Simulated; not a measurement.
**LuRu2Si2 (ThCr2Si2 type): how the settings move a calculation**

How sensitive is a calculation of LuRu2Si2 (ThCr2Si2 type) to its settings? A reference run comes first, then three runs with altered input.

Computed with an electronic-structure code (reference: DFT PBE, scalar-relativistic, plane waves, PAW, unless a step's input says otherwise).

1 further run of the same task is left out (set aside as unsound or not needed).

## 1. The system as given

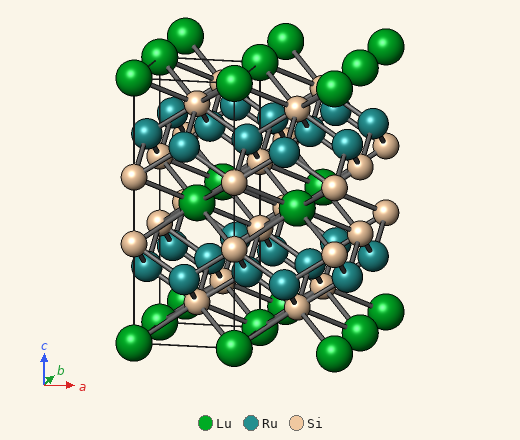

Start, viewed slightly off an axis; lutetium green, ruthenium teal, silicon light orange. 2×2×1 cells are drawn. Atoms on the faces are drawn again on the opposite ones. The cell drawn here is the conventional one.

As a file:

```
Lu Ru Si
1.0
    -1.97174    1.97174    5.16363
     1.97174   -1.97174    5.16363
     1.97174    1.97174   -5.16363
Lu Ru Si
1 2 2
Cartesian
  0.0000 0.0000 0.0000
  0.0000 1.9717 2.5818
  1.9717 0.0000 2.5818
  0.0000 0.0000 3.8624
  0.0000 0.0000 6.4649
```

## 2. The reference run

File input.yaml:

```yaml
crystal:
  lattice:
    - [-1.9717434968, 1.9717434968, 5.1636252963]
    - [1.9717434968, -1.9717434968, 5.1636252963]
    - [1.9717434968, 1.9717434968, -5.1636252963]
  atoms:
    - { symbol: Lu, position: [0.0, 0.0, 0.0] }
    - { symbol: Ru, position: [0.75, 0.25, 0.5] }
    - { symbol: Ru, position: [0.25, 0.75, 0.5] }
    - { symbol: Si, position: [0.374, 0.374, 0.0] }
    - { symbol: Si, position: [0.626, 0.626, 0.0] }
basis:
  ecutwfc: 420
  ecutrho_ratio: 4
kpoints:
  mp_grid: { grid: [8, 8, 8] }
hamiltonian:
  xc: pbe
scf:
  occupations: { method: gaussian, width: 0.05 }
output:
  forces: true
  stress: true
  eigenvalues: true
relax:
  f_tol: 0.015
  max_steps: 40
  cell: { stress_tol: 0.15, fix: [volume] }
```

The run is started by

```bash
> dft run input.yaml --threads 8 --pin off --max-ram 12288MiB --backend cpu --events-out ev --progress --plain --runs-dir out
```

Excerpt of the output:

```text
[...]
Basis set: ecut = 420 eV, 1597 PW (Γ), FFT grids on a1+a3, a2+a3, a3, exchange–correlation on 54×54×80 points (8 copies of the dense FFT grid, shifted against one another)
[...]
k-points: 59 of 512
[...]
SCF iter   1: F=—  HF=-27765.266815 eV  |F-HF|=—  |Δ(HF+E_count)|=         —  Δρ=2.97e-3  dr2=6.28e-3  ethr=1.77e-3  ⟨swp⟩=7.3  Hψ=10757  notcnv=0  defer=1
preconditioner: auto → Kerker (q_TF=auto, 2.634 Å⁻¹)  [metal: Δε(μ)=0.012 eV  Ē_g=9.688 eV  σ=0.050 eV  W_gap=0.13  n_scr=32 (ndim 8)  ℏωp=28.4 eV  f_vac=0.000  D(μ)=3.01/eV (n_scr^D=32)]
SCF iter   2: F=—  HF=-27765.261035 eV  |F-HF|=—  |Δ(HF+E_count)|=   5.78e-3  Δρ=1.64e-3  dr2=2.23e-3  ethr=9.66e-6  ⟨swp⟩=3.1  Hψ=5903  notcnv=0  defer=29
[...]
relax step   1: F+E_penalty+E_count = -27765.26069942 eV  Δ(F+E_penalty+E_count) = +0.000e0 eV  max|allowed force component| = 6.718e-1 eV/Å  Δτ_max = 0.0000 Å  P = +5.080 GPa  Ω = 80.300 Å³  fix = [volume]  reactions: volume +5.080 GPa  (7 SCF iters, dr2 thre
Basis set: ecut = 420 eV, 1621 PW (Γ), FFT grids on a1+a3, a2+a3, a3, exchange–correlation on 54×54×80 points (8 copies of the dense FFT grid, shifted against one another)
[...]
relax step   2: F+E_penalty+E_count = -27765.58127306 eV  Δ(F+E_penalty+E_count) = -3.206e-1 eV  max|allowed force component| = 1.679e-1 eV/Å  Δτ_max = 0.0135 Å  P = +3.002 GPa  Ω = 80.300 Å³  energy of the carried Pulay correction = +1.515e-15 eV  fix = [volu
Basis set: ecut = 420 eV, 1555 PW (Γ), FFT grids on a1+a3, a2+a3, a3, exchange–correlation on 54×54×80 points (8 copies of the dense FFT grid, shifted against one another)
[...]
relax step   3: F+E_penalty+E_count = -27765.67205048 eV  Δ(F+E_penalty+E_count) = -9.078e-2 eV  max|allowed force component| = 2.739e-1 eV/Å  Δτ_max = 0.0345 Å  P = +2.759 GPa  Ω = 80.300 Å³  energy of the carried Pulay correction = -4.951e-18 eV  fix = [volu
[...]
relax step   4: F+E_penalty+E_count = -27765.67839275 eV  Δ(F+E_penalty+E_count) = -6.342e-3 eV  max|allowed force component| = 3.827e-2 eV/Å  Δτ_max = 0.0071 Å  P = +3.144 GPa  Ω = 80.300 Å³  energy of the carried Pulay correction = +9.901e-18 eV  fix = [volu
[...]
relax step   5: F+E_penalty+E_count = -27765.67850596 eV  Δ(F+E_penalty+E_count) = -1.132e-4 eV  max|allowed force component| = 2.033e-3 eV/Å  Δτ_max = 0.0029 Å  P = +3.202 GPa  Ω = 80.300 Å³  energy of the carried Pulay correction = +9.901e-18 eV  fix = [volu
Basis set: ecut = 420 eV, 1555 PW (Γ), FFT grids on a1+a3, a2+a3, a3, exchange–correlation on 60×60×80 points (8 copies of the dense FFT grid, shifted against one another)
[...]
SCF iter   5: F=—  HF=-27765.679557 eV  |F-HF|=—  |Δ(HF+E_count)|=   7.23e-8  Δρ=1.52e-6  dr2=1.80e-9  ethr=3.87e-11  ⟨swp⟩=2.1  Hψ=4158  notcnv=0
SCF iter   6: F=-27765.679557 eV  HF=-27765.679557 eV  |F-HF|=1.38e-10  |Δ(HF+E_count)|=  6.22e-10  Δρ=3.83e-7  dr2=2.20e-10  ethr=1.00e-12  ⟨swp⟩=6.9  Hψ=12709  notcnv=0
[...]
relax step   6: F+E_penalty+E_count = -27765.67955673 eV  Δ(F+E_penalty+E_count) = -1.051e-3 eV  max|allowed force component| = 1.545e-3 eV/Å  Δτ_max = 0.0000 Å  P = +3.222 GPa  Ω = 80.300 Å³  fix = [volume]  reactions: volume +3.222 GPa  stress off target by 
[...]
SCF converged after 6 iterations
Free energy (F): -27765.679557 eV
[...]
E sigma→0 (E₀):  -27765.678285 eV
[...]
Fermi energy:    16.312832 eV
[...]
  P = ⅓ Tr σ = 3.2218 GPa (32.218 kbar)
[...]
--- Relaxed structure (5 steps of the walk, 5 accepted, 1 SCFs on fresh bases) ---
[...]
```

It took 12 s on 8 threads of Arm Neoverse V2, shared host; peak memory 0.6 GiB.

## 3. A further run, with the input changed

File input.yaml:

```yaml
crystal:
  lattice:
    - [-2.065408547687, 2.065408547687, 4.7059099656]
    - [2.065408547687, -2.065408547687, 4.7059099656]
    - [2.065408547687, 2.065408547687, -4.7059099656]
  atoms:
    - { symbol: Lu, position: [3.359506889897e-20, 3.359506889897e-20, 2.65557971653e-35] }
    - { symbol: Ru, position: [0.75, 0.25, 0.5] }
    - { symbol: Ru, position: [0.25, 0.75, 0.5] }
    - { symbol: Si, position: [0.3710023568335, 0.3710023568335, 6.543957549381e-35] }
    - { symbol: Si, position: [0.6289976431665, 0.6289976431665, 1.020926018349e-34] }
basis:
  ecutwfc: 420
  ecutrho_ratio: 4
kpoints:
  mp_grid: { grid: [8, 8, 8] }
hamiltonian:
  xc: pbe
scf:
  occupations: { method: gaussian, width: 0.05 }
  mixing: { algorithm: broyden, beta: 0.5, ndim: 8 }
  convergence: { dr2_threshold: 0.0001 }
output:
  forces: true
  stress: true
```

The run is started by

```bash
> dft run input.yaml --threads 8 --pin off --max-ram 12288MiB --backend cpu --events-out ev --progress --plain --runs-dir out
```

Output, shortened:

```text
Warning: scf.convergence.dr2_threshold = 1e-4 eV is looser than this run's default, which is 1e-7 eV or tighter. The error in the forces grows as the threshold's square root, so leave the key out unless less accurate forces are enough
Warning: output.stress: scf.convergence.dr2_threshold = 1e-4 eV is looser than the 5e-10 eV advised for a printed stress (1e-10 eV for each atom of the cell: 5). What an SCF threshold leaves in a stress goes as its square root, and in the free energy as the threshold itself, and one [...]
Warning: RAYON_NUM_THREADS=8 ignored (pool sized by the plan → 8); use --threads N
[...]
Pseudopotentials: kind: paw
Pseudopotential: Lu, paw, valence charge 25, recommended cutoff 420 eV (normal), Lu.paw
Pseudopotential: Ru, paw, valence charge 16, recommended cutoff 420 eV (normal), Ru.paw
Pseudopotential: Si, paw, valence charge 4, recommended cutoff 420 eV (normal), Si.paw
Functional definition: PBE
[...]
Crystal: 5 atoms, lattice volume = 80.300 Å³
Basis set: ecut = 420 eV, 1555 PW (Γ), exchange–correlation on 80×80×80 points (8 copies of the dense FFT grid, shifted against one another)
Bands: 39, of which v1, the nominal top of the filled ones, is band 33 counted from 1 (32 counted from 0)
Symmetry: 16 space group operations
Space group: I4/mmm (ITA 139), of the structure as read, at distance tolerance 4.3e-5 Å
k-points: 59 of 512
[...]
SCF iter   1: F=—  HF=-27765.687871 eV  |F-HF|=—  |Δ(HF+E_count)|=         —  Δρ=4.37e-3  dr2=1.01e-2  ethr=1.77e-3  ⟨swp⟩=7.5  Hψ=10798  notcnv=0
[...]
SCF iter   6: F=-27765.679550 eV  HF=-27765.679559 eV  |F-HF|=9.25e-6  |Δ(HF+E_count)|=   3.28e-5  Δρ=1.00e-4  dr2=5.64e-6  ethr=7.93e-8  ⟨swp⟩=4.0  Hψ=11916  notcnv=0
[...]
SCF converged after 6 iterations
Stability not checked: this state was not tested for a lower state beside it, because the mixer in use, unlike msr1, does not test its closes by its own steps (another_mixer; see scf.mixing.algorithm and scf.lower_state_search)
Free energy (F): -27765.679550 eV
[...]
E sigma→0 (E₀):  -27765.678278 eV
Entropy (-TS):   -0.002544 eV (-0.509 meV/atom)
Fermi energy:    16.312732 eV
[...]
--- Forces (eV/Å), atoms counted from 1 ---
  atom   1  Lu     0.00000000     0.00000000     0.00000000
  atom   2  Ru    -0.00000000     0.00000000     0.00000000
  atom   3  Ru     0.00000000     0.00000000     0.00000000
  atom   4  Si     0.00000000     0.00000000     0.00121224
  atom   5  Si     0.00000000     0.00000000    -0.00121224
[...]
--- Stress (GPa, compression-positive) ---
        3.242484      -0.000000       0.000000
       -0.000000       3.242484       0.000000
        0.000000       0.000000       3.187950
  P = ⅓ Tr σ = 3.2243 GPa (32.243 kbar)
```

Caution: the run may have ended on a state that is not the lowest.

Run time: 1.9 s. Hardware: 8 threads of Arm Neoverse V2, shared host; peak memory 0.56 GiB.

## 4. A look at that input

The run converged and reported no error, with warnings (convergence withheld, force scf threshold loose, stress scf threshold loose). Its log warns: «scf.convergence.dr2_threshold = 1e-4 eV is looser than this run's default, which is 1e-7 eV or tighter. The error in the forces grows as the threshold's square root ...»

In the input, scf.convergence.dr2_threshold is 0.0001. The tolerance lets an unconverged density pass as converged.

The way back: delete scf.convergence.dr2_threshold (the default then holds).

The changed mixing and convergence setting doesn't alter the result here (within 0.5 meV/atom).

## 5. Changed: mp_grid.grid [12, 12, 12], n_extra_bands 8

File input.yaml:

```yaml
crystal:
  lattice:
    - [-2.065408547687, 2.065408547687, 4.7059099656]
    - [2.065408547687, -2.065408547687, 4.7059099656]
    - [2.065408547687, 2.065408547687, -4.7059099656]
  atoms:
    - { symbol: Lu, position: [3.359506889897e-20, 3.359506889897e-20, 2.65557971653e-35] }
    - { symbol: Ru, position: [0.75, 0.25, 0.5] }
    - { symbol: Ru, position: [0.25, 0.75, 0.5] }
    - { symbol: Si, position: [0.3710023568335, 0.3710023568335, 6.543957549381e-35] }
    - { symbol: Si, position: [0.6289976431665, 0.6289976431665, 1.020926018349e-34] }
basis:
  ecutwfc: 420
  ecutrho_ratio: 4
kpoints:
  mp_grid: { grid: [12, 12, 12] }
hamiltonian:
  xc: pbe
scf:
  occupations: { method: gaussian, width: 0.05 }
  n_extra_bands: 8
output:
  forces: true
  stress: true
```

The run is started by

```bash
> dft run input.yaml --threads 8 --pin off --max-ram 12288MiB --backend cpu --events-out ev --progress --plain --runs-dir out
```

Output, shortened:

```text
Warning: RAYON_NUM_THREADS=8 ignored (pool sized by the plan → 8); use --threads N
scf.n_extra_bands = 8 over 33 filled bands (N_el = 65.0): the run solves 41 bands
[...]
[... 5 set-up lines as earlier in the session ...]
[...]
Crystal: 5 atoms, lattice volume = 80.300 Å³
Basis set: ecut = 420 eV, 1555 PW (Γ), exchange–correlation on 80×80×80 points (8 copies of the dense FFT grid, shifted against one another)
Bands: 41, of which v1, the nominal top of the filled ones, is band 33 counted from 1 (32 counted from 0)
[... 2 set-up lines as earlier in the session ...]
k-points: 163 of 1728
[...]
SCF iter   1: F=—  HF=-27765.682528 eV  |F-HF|=—  |Δ(HF+E_count)|=         —  Δρ=4.39e-3  dr2=1.14e-2  ethr=1.77e-3  ⟨swp⟩=7.0  Hψ=31371  notcnv=0  defer=27
[...]
SCF iter   8: F=-27765.674564 eV  HF=-27765.674564 eV  |F-HF|=5.37e-9  |Δ(HF+E_count)|=   1.37e-8  Δρ=2.45e-6  dr2=3.51e-9  ethr=1.54e-10  ⟨swp⟩=6.0  Hψ=32607  notcnv=0
[...]
SCF converged after 8 iterations
Free energy (F): -27765.674564 eV
[...]
E sigma→0 (E₀):  -27765.673105 eV
Entropy (-TS):   -0.002918 eV (-0.584 meV/atom)
Fermi energy:    16.284511 eV
[...]
--- Forces (eV/Å), atoms counted from 1 ---
  atom   1  Lu     0.00000000     0.00000000     0.00000000
  atom   2  Ru    -0.00000000     0.00000000     0.00000000
  atom   3  Ru     0.00000000    -0.00000000     0.00000000
  atom   4  Si     0.00000000     0.00000000    -0.00962413
  atom   5  Si     0.00000000     0.00000000     0.00962413
[...]
--- Stress (GPa, compression-positive) ---
        3.301169       0.000000       0.000000
        0.000000       3.301169       0.000000
        0.000000       0.000000       3.230670
  P = ⅓ Tr σ = 3.2777 GPa (32.777 kbar)
```

Wall time 4.7 s (8 threads of Arm Neoverse V2, shared host); peak memory 0.77 GiB.

Changing the k-point mesh and band count moves the energy by +1.0 meV/atom. The energy is not variational in the mesh, so the sign tells nothing.

## 6. Variant: mp_grid.grid [6, 6, 6], dispersion d3bj

File input.yaml:

```yaml
crystal:
  lattice:
    - [-2.065408547687, 2.065408547687, 4.7059099656]
    - [2.065408547687, -2.065408547687, 4.7059099656]
    - [2.065408547687, 2.065408547687, -4.7059099656]
  atoms:
    - { symbol: Lu, position: [3.359506889897e-20, 3.359506889897e-20, 2.65557971653e-35] }
    - { symbol: Ru, position: [0.75, 0.25, 0.5] }
    - { symbol: Ru, position: [0.25, 0.75, 0.5] }
    - { symbol: Si, position: [0.3710023568335, 0.3710023568335, 6.543957549381e-35] }
    - { symbol: Si, position: [0.6289976431665, 0.6289976431665, 1.020926018349e-34] }
basis:
  ecutwfc: 420
  ecutrho_ratio: 4
kpoints:
  mp_grid: { grid: [6, 6, 6] }
hamiltonian:
  xc: pbe
  dispersion: d3bj
scf:
  occupations: { method: gaussian, width: 0.05 }
output:
  forces: true
  stress: true
  write_density: true
  write_potential: true
  elf: true
  volumetric_format: npy
```

The run is started by

```bash
> dft run input.yaml --threads 8 --pin off --max-ram 12288MiB --backend cpu --events-out ev --progress --plain --runs-dir out
```

Output, shortened:

```text
Warning: RAYON_NUM_THREADS=8 ignored (pool sized by the plan → 8); use --threads N
[...]
[... 5 set-up lines as earlier in the session ...]
[...]
Crystal: 5 atoms, lattice volume = 80.300 Å³
Basis set: ecut = 420 eV, 1555 PW (Γ), exchange–correlation on 80×80×80 points (8 copies of the dense FFT grid, shifted against one another)
Bands: 39, of which v1, the nominal top of the filled ones, is band 33 counted from 1 (32 counted from 0)
[... 2 set-up lines as earlier in the session ...]
k-points: 30 of 216
[...]
SCF iter   1: F=—  HF=-27768.137570 eV  |F-HF|=—  |Δ(HF+E_count)|=         —  Δρ=3.81e-3  dr2=6.76e-3  ethr=1.77e-3  ⟨swp⟩=7.4  Hψ=5436  notcnv=0  defer=1
[...]
SCF iter   7: F=-27768.129846 eV  HF=-27768.129846 eV  |F-HF|=2.11e-8  |Δ(HF+E_count)|=   6.56e-9  Δρ=8.19e-6  dr2=2.89e-8  ethr=1.54e-10  ⟨swp⟩=17.0  Hψ=13575  notcnv=0
[...]
SCF converged after 7 iterations
Free energy (F): -27768.129846 eV
[...]
E sigma→0 (E₀):  -27768.129513 eV
Entropy (-TS):   -0.000666 eV (-0.133 meV/atom)
Fermi energy:    16.319073 eV
[...]
--- Forces (eV/Å), atoms counted from 1 ---
  atom   1  Lu     0.00000000     0.00000000     0.00000000
  atom   2  Ru     0.00000000     0.00000000     0.00000000
  atom   3  Ru     0.00000000     0.00000000     0.00000000
  atom   4  Si     0.00000000     0.00000000     0.01587118
  atom   5  Si     0.00000000     0.00000000    -0.01587118
[...]
--- Stress (GPa, compression-positive) ---
       -2.036990       0.000000       0.000000
        0.000000      -2.036990      -0.000000
        0.000000      -0.000000      -1.655219
  P = ⅓ Tr σ = -1.9097 GPa (-19.097 kbar)
--- Band table (eV; the first three rows and the last of 30) ---
[...]
```

It took 1.5 s on 8 threads of Arm Neoverse V2, shared host; peak memory 0.54 GiB.

The energy moves by -490.1 meV/atom, nearly all of it the dispersion term itself (-487.6 meV/atom); that offset belongs to the model and is no gain or loss of stability; the pressure goes from 3.2 to -1.9 GPa.

## 7. All runs together

| run | ending | energy change | pressure (GPa) | gap (eV) | force (eV/Å) | cycles | time |
| --- | --- | --- | --- | --- | --- | --- | --- |
| reference | converged | 0 | 3.2 | 0.00 | 0.00 | - | 12 s |
| 1: mixing.algorithm broyden, mixing.beta 0.5, mixing.ndim 8, dr2_threshold 0.0001 | converged | 0.0 meV/atom | 3.2 | 0.00 | 0.00 | 6 | 1.9 s |
| 2: mp_grid.grid [12, 12, 12], n_extra_bands 8 | converged | +1.0 meV/atom | 3.3 | 0.00 | 0.01 | 8 | 4.7 s |
| 3: mp_grid.grid [6, 6, 6], dispersion d3bj | converged | -490.1 meV/atom (offset of the dispersion model) | -1.9 | 0.00 | 0.02 | 7 | 1.5 s |

Times don't compare one to one where runs were asked for different outputs or read a saved state (see the inputs); cycles may leave out searches for a lower state.

**Reading.** Of the converged runs whose energies compare with the reference's, «mp_grid.grid [12, 12, 12], n_extra_bands 8» moves the energy most (+1.0 meV/atom). The reference has no spin polarisation; with Ru present, a magnetic state may lie lower.
